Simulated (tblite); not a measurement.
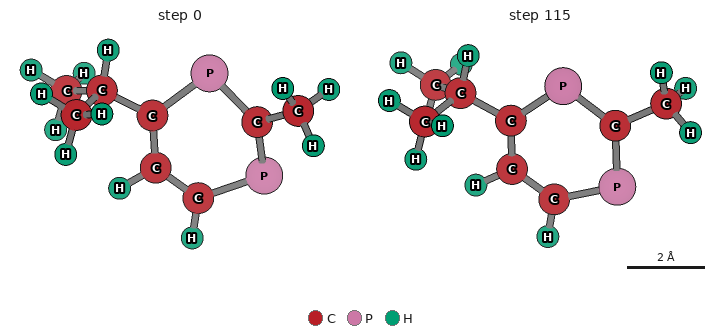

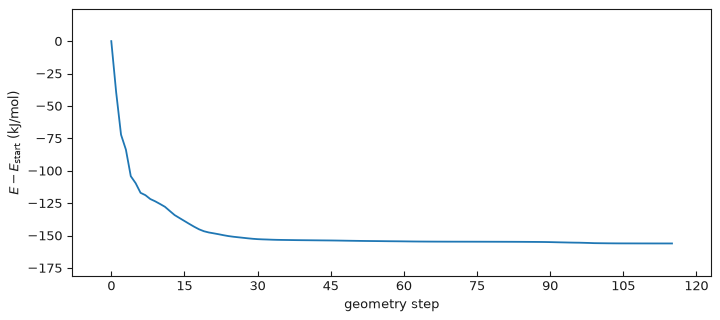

First and last geometry of a relaxation of C8H12P2, with the history of the run. A ball-and-stick model, seen from a free direction.

Computed with tblite, GFN2-xTB geometry optimisation, gas phase. 

Read the history and describe the run.

Answer. It converged. The atom that moves furthest after the best rigid fit is a P atom (1.00 Å). Largest moves by element: P 1.00 Å, H 0.81 Å, C 0.47 Å. Near-neighbour distances that change, for instance: C–P 1.865 → 1.746 Å, C–P 1.834 → 1.732 Å, C–C 1.417 → 1.380 Å, C–H 1.105 → 1.088 Å. Bond angles that change, for instance: P–C–P 117.2° → 129.4°, C–P–C 97.5° → 105.0°, C–P–C 97.0° → 103.3°. Among other motions, torsion angles change about C–P by about 55°, C–P by about 50°, C–P by about 30°. After 115 geometry steps the energy has fallen by 156.1 kJ/mol.

The GFN2-xTB geometry optimisation behind this (22 atoms in its input) took 1.8 s (wall time) on one thread of Arm Neoverse N1, with a peak memory of 0.18 GiB. The host was shared, so the time is rough.
